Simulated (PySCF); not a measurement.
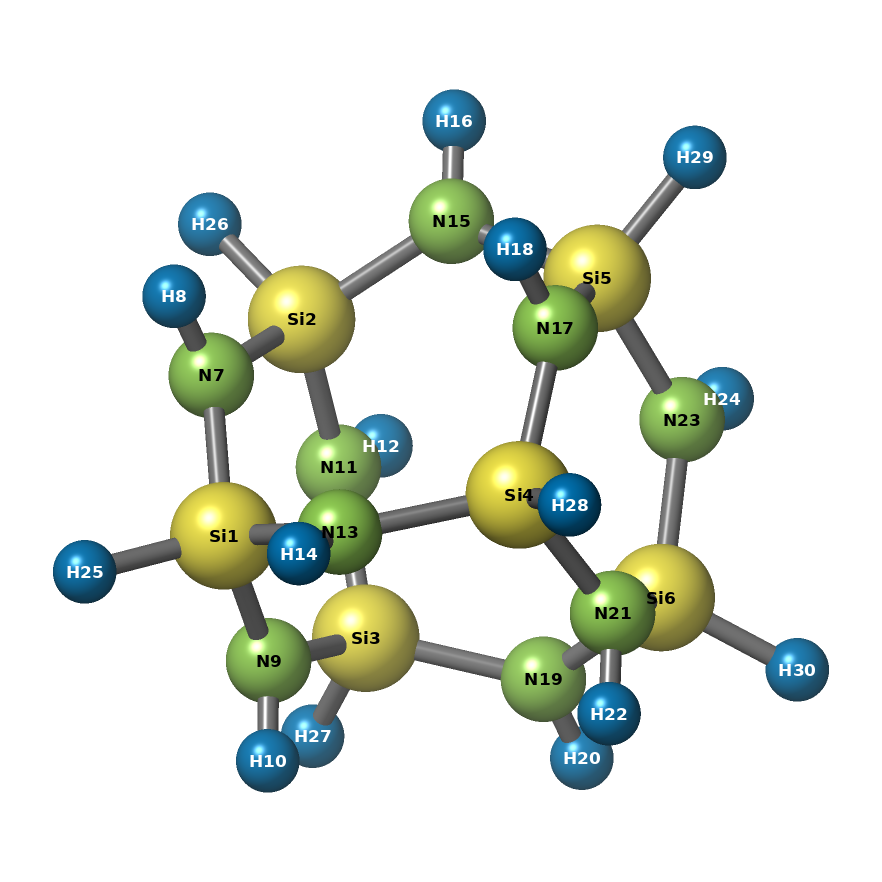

The computed structure is the end point of a GFN2-xTB optimisation. No frequency run is at hand to confirm it as a minimum. Method: delta-SCF UKS SCAN, pcX-2 on the ionised atom, pcseg-1 elsewhere, spin-free X2C (atomic blocks) (PySCF 2.14.0).

Give the core-electron binding energies (to vacuum; p and d levels without spin–orbit splitting) of Si2 1s, Si2 2p.

```json
{"atom": "Si2", "level": "1s", "binding energy (eV)": "1846.8"}
{"atom": "Si2", "level": "2p", "binding energy (eV)": "106.9"}
```

The geometry is semi-empirical. Around Si such bond lengths and angles can be off by a tenth of an ångström or more and by several degrees, and values that hang on the shape move with them.

The PySCF run behind this (30 atoms in its input) took 2.1 min (wall time) on one thread of Intel Xeon Platinum 8259CL, with a peak memory of 0.59 GiB. The host was shared with other jobs.
